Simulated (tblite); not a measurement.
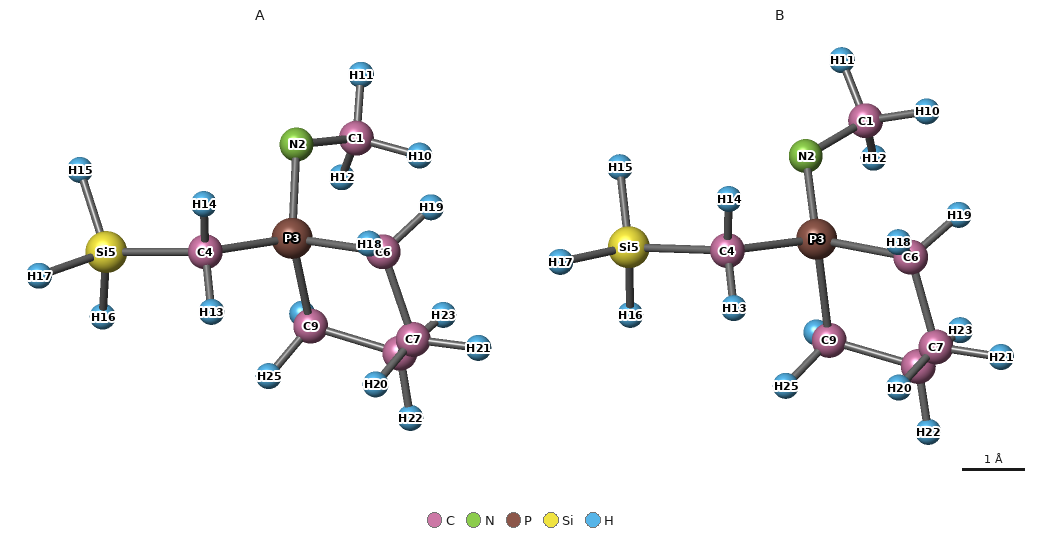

Two geometries of C$_{6}$H$_{16}$NPSi, drawn at one scale. One is the start of a relaxation, the other its converged end. The picture is a ball-and-stick view, seen from a free direction.

These are results of tblite, GFN2-xTB geometry optimisation, gas phase, not measurements. 

Q: Which of the two is the end point?

A: Structure B is the relaxed one. The atom that moves furthest after the best rigid fit is an H atom (0.76 Å). By element the largest moves are H 0.76 Å, C 0.34 Å, N 0.27 Å, Si 0.16 Å, P 0.10 Å. Some distances before and after: N–P 1.695 → 1.562 Å, C–P 1.789 → 1.877 Å, C–Si 1.848 → 1.903 Å, C–P 1.753 → 1.808 Å. Bond angles that change, for instance: N–P–C 109.3° → 120.4°, C–N–P 114.8° → 125.2°, N–P–C 114.0° → 107.0°. Groups turn about N–P by about 20°. The energy falls by 71.8 kJ/mol in 110 geometry steps.

Timing: the GFN2-xTB geometry optimisation behind this (25 atoms in its input) took 1 s of wall time on one thread of AMD EPYC 9R14, with a peak memory of 0.18 GiB. The host was shared, so the time is rough.
